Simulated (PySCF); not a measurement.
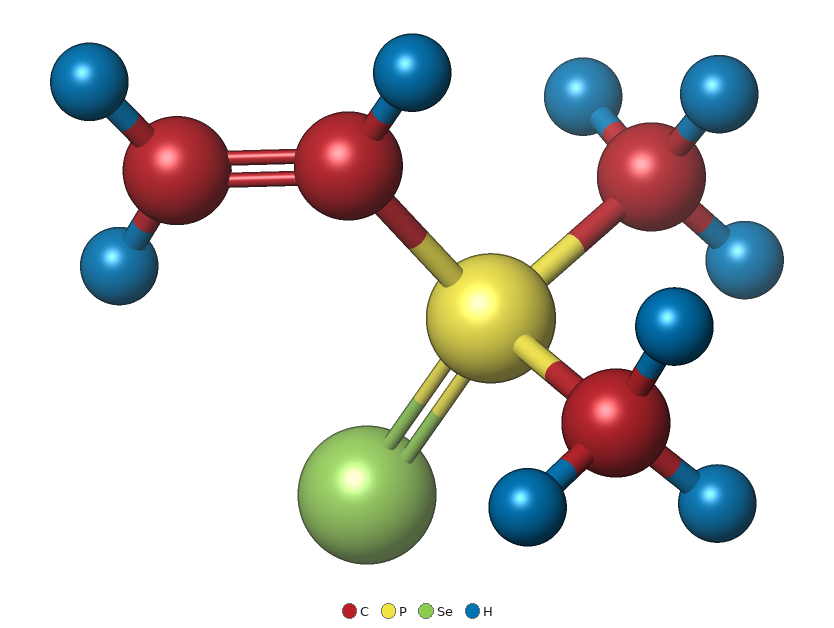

The geometry was computed by an optimisation with GFN2-xTB. No frequency run is at hand to confirm it as a minimum. Level of theory: B3LYP/def2-SVPD, gas phase (PySCF 2.14.0). Excitations: vertical, linear response.

Computed properties:

The species is C4H9PSe (`C=CP(C)(C)=[Se]`).
- dipole moment: 4.85 D
- HOMO energy (Kohn–Sham orbital): −5.72 eV
- LUMO energy (Kohn–Sham orbital): −1.04 eV
- HOMO–LUMO gap: 4.68 eV
- mean static polarisability: 105.8 bohr³
- lowest vertical singlet excitation: 3.86 eV
- its oscillator strength: 0.004
- brightest of the 8 lowest singlets: 5.00 eV
- its oscillator strength: 0.03

The geometry is semi-empirical. Around P, Se such bond lengths and angles can be off by a tenth of an ångström or more and by several degrees, and values that hang on the shape move with them.

Cost: the TDDFT B3LYP/def2-SVPD run behind this (15 atoms in its input) needed 36 s of wall time on one thread (processor not recorded).
